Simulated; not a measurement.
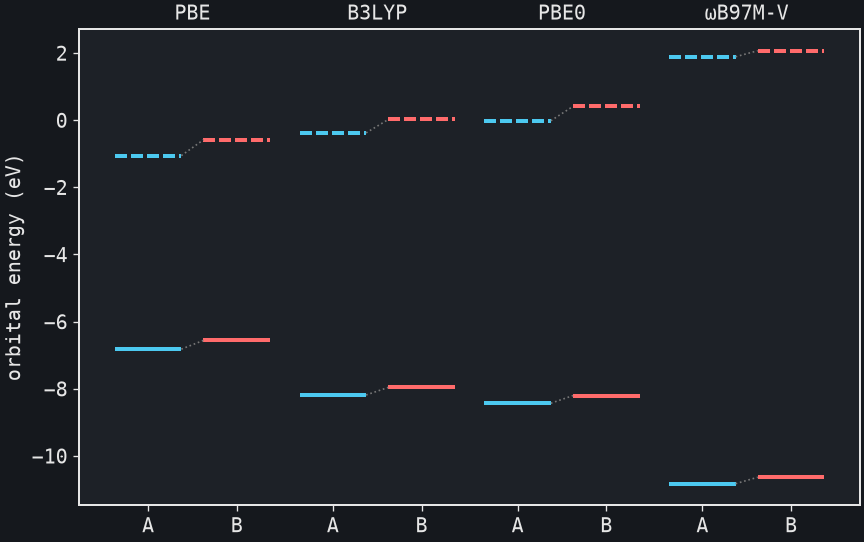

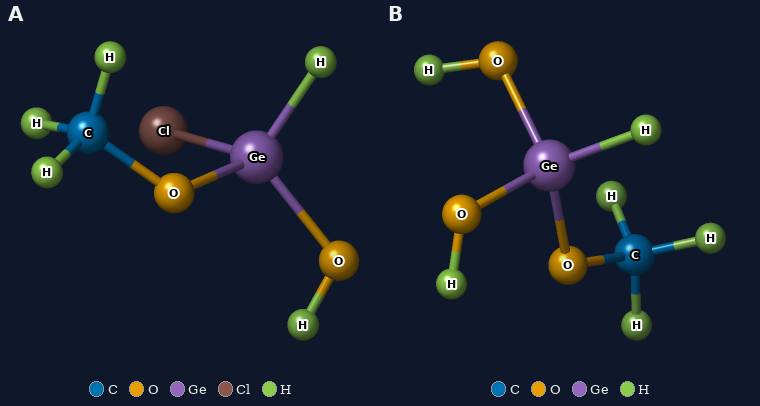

One change: A, CH₅ClGeO₂ (SMILES C[O][Ge@@H]([OH])[Cl]), becomes B, CH₆GeO₃ (SMILES C[O][GeH]([OH])[OH]). Cl on Ge is replaced by OH. HOMO (solid) and LUMO (dashed) computed in def2-TZVPP at PBE0-D4/def2-TZVP geometries, both minima by their frequencies, gas phase. Empty levels above zero depend strongly on the basis.

What does the change do to HOMO and LUMO?

Answer. PBE: the HOMO rises by 0.26 eV, the LUMO rises by 0.47 eV, and the separation goes from 5.76 to 5.98 eV. B3LYP: the HOMO rises by 0.23 eV, the LUMO rises by 0.40 eV, and the separation goes from 7.81 to 7.98 eV. PBE0: the HOMO rises by 0.23 eV, the LUMO rises by 0.43 eV, and the separation goes from 8.42 to 8.62 eV. ωB97M-V: the HOMO rises by 0.19 eV, the LUMO rises by 0.18 eV, and the separation goes from 12.72 to 12.71 eV.

Do the functionals agree on the effect?

Answer. They agree on the direction for both levels; the HOMO shift lies between 0.19 and 0.26 eV and the LUMO shift between 0.18 and 0.47 eV, while the separations themselves differ by up to 7.0 eV between functionals.

Known limits of this run: one conformer of each flexible molecule.
